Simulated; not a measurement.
A small benchmark: atomisation enthalpy at 298 K

6 molecules of light elements (H to F); the atomisation enthalpy at 298 K in kJ/mol, computed less measured. Shapes, held fixed at every level: PBE0-D4/def2-TZVP. Flexible molecules stand in one conformer, not always the lowest. Thermal terms are harmonic and unscaled (PBE0-D4/def2-TZVP); the spin-orbit lowering of the free atoms is taken from their spectra. Programs: an electronic-structure code. Measured values: Active Thermochemical Tables, CRC Handbook of Chemistry and Physics, NIST-JANAF tables.

Levels: A = r2SCAN0-D4/def2-TZVPP; B = B2PLYP/def2-TZVPP; C = CCSD(T)/def2-TZVPP.

```json
{"molecule": "B(OH)O", "from tabulated heats": "1847", "A": "-67", "B": "-20", "C": "-76"}
{"molecule": "C3H2N2 (malononitrile)", "from tabulated heats": "3266", "A": "-117", "B": "-2", "C": "-113"}
{"molecule": "C2H5O (ethoxy radical)", "from tabulated heats": "2784", "A": "-14", "B": "-20", "C": "-69"}
{"molecule": "C2HF3O2 (trifluoroacetic acid)", "from tabulated heats": "3420", "A": "-116", "B": "-50", "C": "-123"}
{"molecule": "C4H10O (diethyl ether)", "from tabulated heats": "5549", "A": "-66", "B": "-64", "C": "-137"}
{"molecule": "C4H9NO (isobutyramide)", "from tabulated heats": "5834", "A": "-83", "B": "-56", "C": "-161"}
```

**Question.** Sum up the errors.

**Answer.** 
```csv
level,kind,mean error,mean absolute error,worst case
r2SCAN0-D4/def2-TZVPP,global hybrid,-77.2,77.2,C3H2N2
B2PLYP/def2-TZVPP,double hybrid,-35.3,35.3,C4H10O
CCSD(T)/def2-TZVPP,coupled cluster or CI,-113.2,113.2,C4H9NO
```

On this set B2PLYP/def2-TZVPP has the smallest mean absolute error and CCSD(T)/def2-TZVPP the largest. r2SCAN0-D4/def2-TZVPP is too low in 6 of 6; B2PLYP/def2-TZVPP is too low in 6 of 6; CCSD(T)/def2-TZVPP is too low in 6 of 6. The heats of C2HF3O2 (trifluoroacetic acid) come from older tables and can be uncertain by 10 kJ/mol or more. Heats of the atoms come from ATcT where it has them, that of boron, 570 kJ/mol, from recent work. The tabulated value of B(OH)O is in doubt (older tables, estimates, or at odds with other calculations) and kept here. Over the 5 molecules whose values aren't doubted the mean absolute errors are A 79.2; B 38.4; C 120.6. For CCSD(T)/def2-TZVPP the error tends to grow with the atomisation enthalpy. Correlated wave functions converge slowly with the basis. Open shells run unrestricted. The set is small.

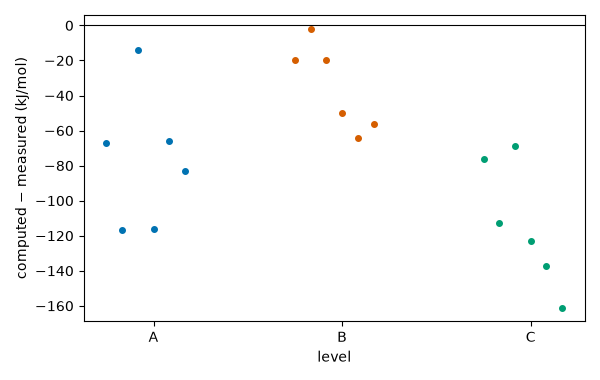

Errors of each level, one point a molecule.

Cost: 24 timed runs behind this (inputs of 4 to 15 atoms) needed 0.95 s to 3.3 min of wall time each (median 9 s), on 2 to 4 threads of various AMD EPYC, Arm Neoverse and Intel Xeon processors (where recorded), plus one NVIDIA H100 GPU for 4 of the runs. Of these: r2SCAN0-D4/def2-TZVPP single point (6 runs), 1.1 to 14 s each on 2 to 4 threads, plus one NVIDIA H100 GPU for one of the runs; CCSD(T)/def2-TZVPP single point (6 runs), 2.3 s to 3.3 min each on 2 to 4 threads, plus one NVIDIA H100 GPU for one of the runs; PBE0-D4/def2-TZVP vibrational analysis (6 runs), 11 s to 2 min each on 2 to 4 threads, plus one NVIDIA H100 GPU for one of the runs. Each time covers all that its run computed. Some hosts and some GPUs were shared, and the program was a development build.
